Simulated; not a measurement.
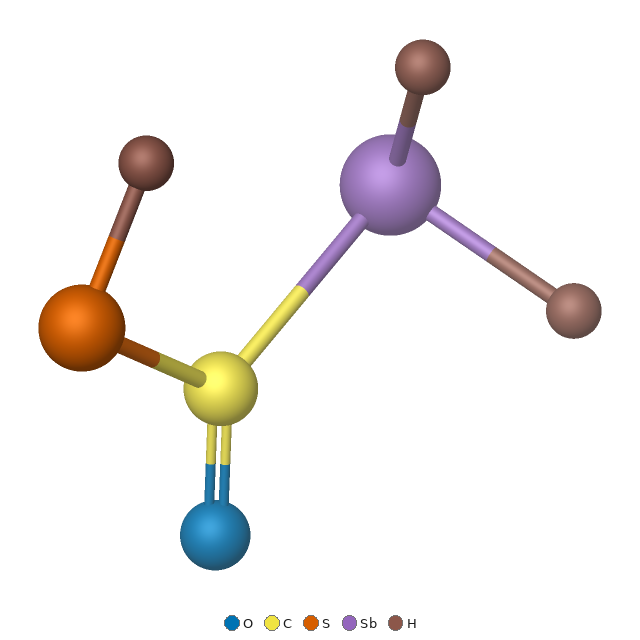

The structure as it stands in the input.

The calculation was set up as follows.

```yaml
crystal:
  periodic: [false, false, false]
  atoms:
    - {symbol: O, position_ang: [-0.037255, -2.094248, 0.125405]}
    - {symbol: C, position_ang: [0.191774, -0.934278, 0.277616]}
    - {symbol: S, position_ang: [1.805117, -0.397740, 0.827119]}
    - {symbol: Sb, position_ang: [-1.436695, 0.555401, 0.018907]}
    - {symbol: H, position_ang: [1.550565, 0.916908, 0.751796]}
    - {symbol: H, position_ang: [-0.377842, 1.816670, -0.444373]}
    - {symbol: H, position_ang: [-1.634266, 0.069188, -1.602270]}
basis:
  gaussian: {orbitals: def2-SVP}
magnetization: {spin_polarized: true, initial_magnetization: 0}
hamiltonian: {xc: {name: revPBE}, dispersion: d3bjatm}
md: {timestep: 1 fs, n_steps: 30, ensemble: nvt_langevin, temperature: 700, initial_velocities: maxwell_boltzmann, friction: 0.01, seed: 999}
```

Command:

```sh
dft run in.yaml --threads 2 --pin off --events-out ev --progress --plain --max-ram 4352MiB
```

What the program printed (its end):

```
mean field -20497.52012956 eV, -753.2699710432 hartree, gradient 1.1e-5 eV, S^2 0.000000; 1 other end points of the search recorded, 0 dependent functions left out
the calculation of the forces begins
reference -20497.52016584 eV, -753.2699723765 hartree; 28, 28 occupied and 59, 59 virtual orbitals, 996 factors
md step    30: t =    30.00 fs  T =   711.1 K  F+E_penalty+E_count = -20497.96777538 eV  E_kin = 0.643444 eV  (32 SCF iters, 3 dispersion substeps)
Total energy: -20497.96781166 eV, -753.2864230569 hartree
Atom 0 at     0.171920    -2.206328    -0.094218 Å, force    -0.347134     0.319399     0.149064 eV/Å
Atom 1 at     0.211410    -1.055286     0.241763 Å, force     0.729157     0.118945    -0.387000 eV/Å
Atom 2 at     1.844890    -0.265641     0.784905 Å, force     0.370997    -1.966877    -0.809771 eV/Å
Atom 3 at    -1.487039     0.570060     0.001553 Å, force     0.134192    -0.676010    -1.143810 eV/Å
Atom 4 at     1.163318     0.706241     1.274513 Å, force    -0.911030     1.984105     0.925662 eV/Å
Atom 5 at    -0.456911     1.444703    -1.198784 Å, force    -0.464374    -0.465343     0.492038 eV/Å
Atom 6 at    -2.255684    -0.470266    -1.308212 Å, force     0.488192     0.685781     0.773816 eV/Å
Dipole moment:    -0.244441     0.486251     0.154515 e Å
```

The calculation finished and met its thresholds.

The run behind this (7 atoms in its input) needed 59 s (wall time) on 2 threads of Arm Neoverse V2. The host was shared, and the program was a development build.
